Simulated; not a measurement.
CH3BBrCl: several calculations on one system

## 1. Relaxation

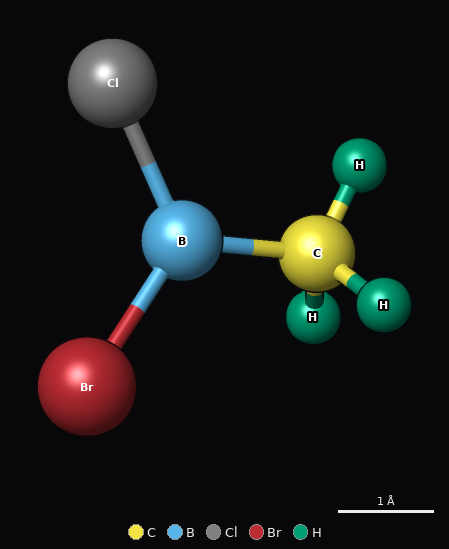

This is the input geometry for a relaxation of CH3BBrCl (coarse preliminary run). A ball-and-stick model, seen from a free direction.

Level of theory: RKS PBE-D4/def2-SVP.

The input:
```yaml
crystal:
  periodic: [false, false, false]
  atoms:
    - {symbol: C, position_ang: [0.073100, 0.744100, 0.033500]}
    - {symbol: B, position_ang: [-0.011800, -0.800300, -0.001200]}
    - {symbol: Cl, position_ang: [1.128300, -1.766800, 1.030700]}
    - {symbol: Br, position_ang: [-1.249100, -1.740600, -1.170300]}
    - {symbol: H, position_ang: [0.812900, 1.136100, 0.702300]}
    - {symbol: H, position_ang: [0.242400, 1.183600, -0.999300]}
    - {symbol: H, position_ang: [-0.934500, 1.176000, 0.358500]}
basis:
  gaussian: {orbitals: def2-SVP}
hamiltonian: {xc: pbe, dispersion: d4}
relax: {f_tol: 0.03, max_steps: 250}
```

What does the optimiser find from here?

The optimiser took 5 steps. The atom that moves furthest after the best rigid fit is Cl3 (0.050 Å). Largest moves by element: Cl 0.050 Å, Br 0.041 Å, H 0.037 Å, B 0.034 Å, C 0.022 Å. Near-neighbour distances that change, for instance: B2–Cl3 1.816 → 1.762 Å, C1–H5 1.072 → 1.106 Å, C1–H6 1.135 → 1.111 Å, B2–Br4 1.945 → 1.929 Å. Bond angles that change, for instance: C1–B2–Cl3 118.9° → 122.3°, C1–B2–Br4 122.1° → 119.9°.

Final geometry:

```xyz
7

C     0.0573    0.7595    0.0324
B     0.0213   -0.8018    0.0053
Cl    1.0911   -1.7846    1.0018
Br   -1.2293   -1.7154   -1.1440
H     0.8288    1.1687    0.7116
H     0.2286    1.1545   -0.9916
H    -0.9366    1.1511    0.3388
```

After the run, drawn alike:

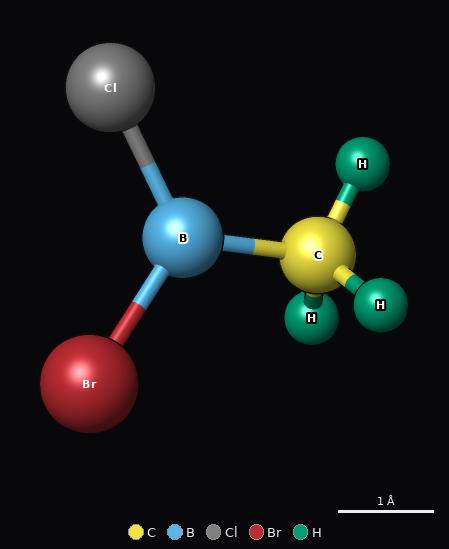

## 2. Scan

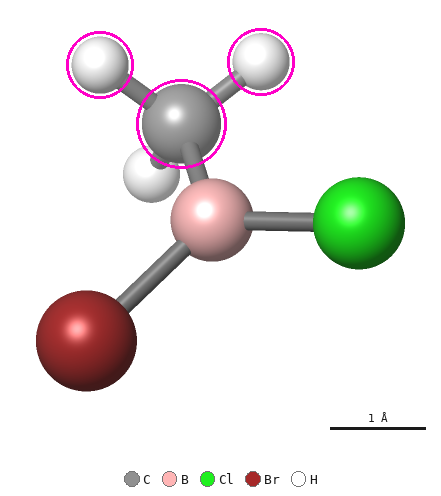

A scan of CH3BBrCl: the H5–C1–H7 angle is varied, with the rest of the molecule carried along rigidly. The picture shows the minimum geometry. The ringed atoms are those of the scanned coordinate. Style: ball-and-stick. Shown onto the plane of the angle, with a slight tilt.

Levels of theory: PBE0-D4, r2SCAN-D4, CCSD(T), B3LYP-D4 (def2-TZVPP), on geometries moved rigidly from the minimum at PBE0-D4/def2-TZVP. Coupled cluster with a frozen core. Energies are counted from the PBE0-D4/def2-TZVP minimum geometry at the same level.

The input:
```yaml
crystal:
  periodic: [false, false, false]
  atoms:
    - {symbol: C, position_ang: [0.057195, 0.756525, 0.031676]}
    - {symbol: B, position_ang: [0.021775, -0.793729, 0.005813]}
    - {symbol: Cl, position_ang: [1.079503, -1.767775, 0.994133]}
    - {symbol: Br, position_ang: [-1.219544, -1.706075, -1.136922]}
    - {symbol: H, position_ang: [0.820127, 1.157452, 0.698746]}
    - {symbol: H, position_ang: [0.223301, 1.144427, -0.978340]}
    - {symbol: H, position_ang: [-0.921057, 1.141275, 0.339094]}
basis:
  gaussian: {orbitals: def2-TZVPP}
hamiltonian: {xc: pbe0, dispersion: d4}
```

> Give the energy at each point (the angle: 78.9, 86.4, 93.9, 101.4, 108.9, 116.4, 123.9, 131.4, 138.9°).

Energies in kJ/mol.

| angle (°) | PBE0-D4 | r2SCAN-D4 | CCSD(T) | B3LYP-D4 |
| --- | --- | --- | --- | --- |
| 78.9 | 66.8 | 66.8 | 68.4 | 67.6 |
| 86.4 | 37.6 | 37.6 | 38.5 | 38.0 |
| 93.9 | 16.8 | 16.7 | 17.2 | 16.8 |
| 101.4 | 4.2 | 4.1 | 4.3 | 4.1 |
| 108.9 | 0.0 | 0.0 | 0.0 | 0.0 |
| 116.4 | 4.2 | 4.3 | 4.2 | 4.4 |
| 123.9 | 16.7 | 17.0 | 17.1 | 17.2 |
| 131.4 | 37.6 | 38.0 | 38.5 | 38.6 |
| 138.9 | 66.7 | 67.3 | 68.5 | 68.3 |

With PBE0-D4: the lowest computed point lies at the angle 108.9° (0.0 kJ/mol). At the ends of the scan the energy is 66.8 kJ/mol (78.9°) and 66.7 kJ/mol (138.9°). The curvature at the lowest point is about 5.1 eV/rad². At 78.9° the levels give r2SCAN-D4 66.8 kJ/mol, PBE0-D4 66.8 kJ/mol, B3LYP-D4 67.6 kJ/mol, CCSD(T) 68.4 kJ/mol. Closest to CCSD(T) there is B3LYP-D4.

## 3. Scan

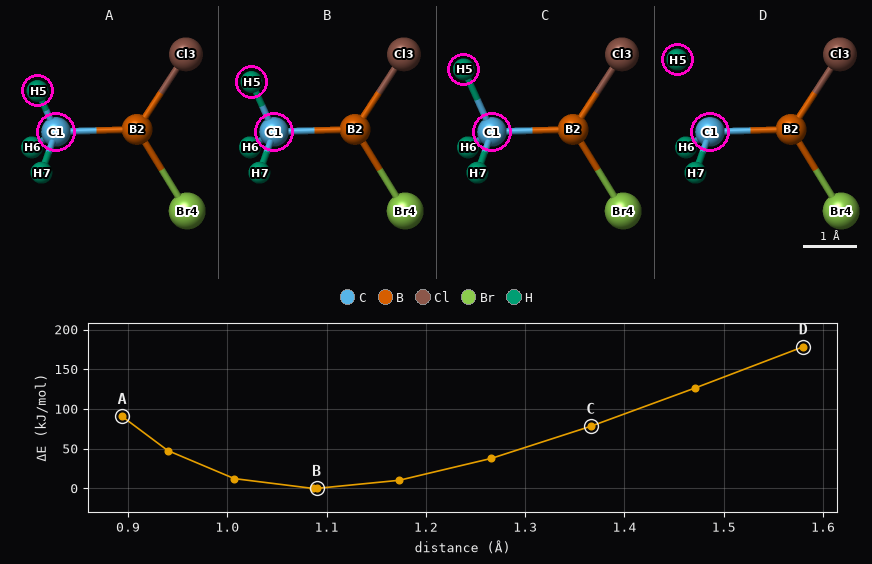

CH3BBrCl: the C1–H5 distance is varied, with the rest of the molecule carried along rigidly. The lettered frames are marked on the plot. The picture is a ball-and-stick view, seen face on, with a slight tilt. The ringed atoms are those of the scanned coordinate.

Level of theory: wB97M-V (def2-TZVPP), on geometries moved rigidly from the minimum at PBE0-D4/def2-TZVP. Energies are counted from the PBE0-D4/def2-TZVP minimum geometry at the same level.

**Read off the main features of the energy profile.**

Of the computed points the lowest is at the distance 1.086 Å, 0.0 kJ/mol. The end points stand at 90.6 kJ/mol (0.894 Å) and 178.2 kJ/mol (1.580 Å). The curvature at the lowest point is about 35 eV/Å² (5.6 mdyn/Å). The well is steeper on the short side, as for any bond.

The computed points:

```tsv
distance (Å)	ΔE (kJ/mol)
0.894	90.6
0.940	47.6
1.007	12.3
1.086	0.0
1.090	0.0
1.173	10.2
1.266	37.8
1.366	78.2
1.471	126.3
1.580	178.2
```

Run times: 46 timed runs behind this (inputs of 7 atoms) took 1.9 to 61 s of wall time each (median 3.2 s), on 4 threads (processor not recorded). The program was a development build.
